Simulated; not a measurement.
# Wannier-function calculation, with input and output: AlN

The run: Wannier-function calculation of AlN (Pm-3m, 2 atoms in the cell). Method and program: DFT, PBE, plane waves, PAW.

The structure was built on a prototype by a generator. The geometry comes from this level: r2SCAN.

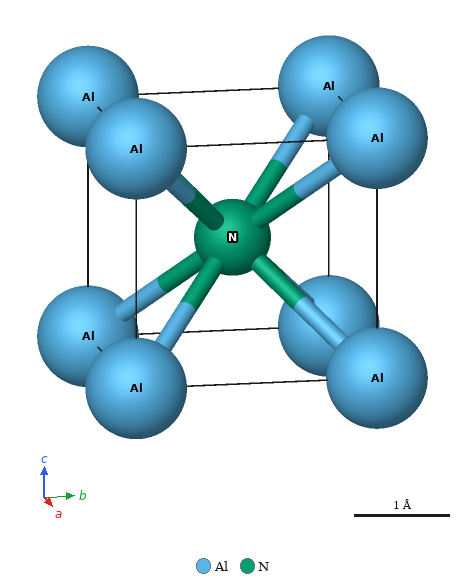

**Figure 1.** The structure as given in the input (ball-and-stick view of the cell of the calculation, seen slightly off an axis). An atom can appear more than once, as a periodic image. Near neighbours in the periodic cell (some may lie outside the picture): Al has 8 N at 2.24 Å; N has 8 Al at 2.24 Å.

### Outcome

```json
{"quantity": "outcome", "value": "refused by the program"}
{"quantity": "space group (tolerance 0.01 Å)", "value": "Pm-3m (221)"}
{"quantity": "hardware", "value": "4 threads of Arm Neoverse V1, 24 GiB of memory available, shared host"}
```

### What went wrong

Some settings of this run were drawn to be unusual or wrong. The program refused the input: “inconsistent input (output.wannier.projections[].species, crystal.atoms): output.wannier: Si is not a species of this cell”

### Input file
```yaml
crystal:
  lattice:
    - [2.5854596279, 0.0, 0.0]
    - [0.0, 2.5854596279, 0.0]
    - [0.0, 0.0, 2.5854596279]
  atoms:
    - { symbol: Al, position: [0.0, 0.0, 0.0] }
    - { symbol: "N", position: [0.5, 0.5, 0.5] }
kpoints:
  mp_grid: { grid: [8, 8, 8] }
  band_path:
    path:
      - [[0.0, 0.0, 0.0], [-3.232588026625e-104, 0.5, 1.343869737463e-69], [0.5, 0.5, -2.405432562778e-35], [0.0, 0.0, 0.0], [0.5, 0.5, 0.5], [-3.232588026625e-104, 0.5, 1.343869737463e-69]]
      - [[0.5, 0.5, 0.5], [0.5, 0.5, -2.405432562778e-35]]
    npoints: 10
hamiltonian:
  xc: pbe
scf:
  occupations: { method: fermi_dirac, width: 0.02 }
  n_extra_bands: 6
output:
  forces: false
  stress: false
  eigenvalues: true
  wannier:
    kmesh: [6, 6, 6]
    projections: [{ species: Si, l: p }]
    minimise: true
    write_hr: true
    conv_tol: 1.0e-08
    max_iter: 1000
    disentanglement: { window: [2.55, 24.55], frozen_window: [5.55, 13.35] }
```

Run as:
```bash
dft run input.yaml --threads 4 --pin off --max-ram 3686MiB --backend cpu --events-out ev --progress --plain --runs-dir out
```

### Log
```
Error: inconsistent input (output.wannier.projections[].species, crystal.atoms): output.wannier: Si is not a species of this cell
```

Run time: the run behind this (2 atoms in its input) lasted 0.05 s of wall time on 4 threads of Arm Neoverse V1. The machine was shared with other jobs. The program was a development build.
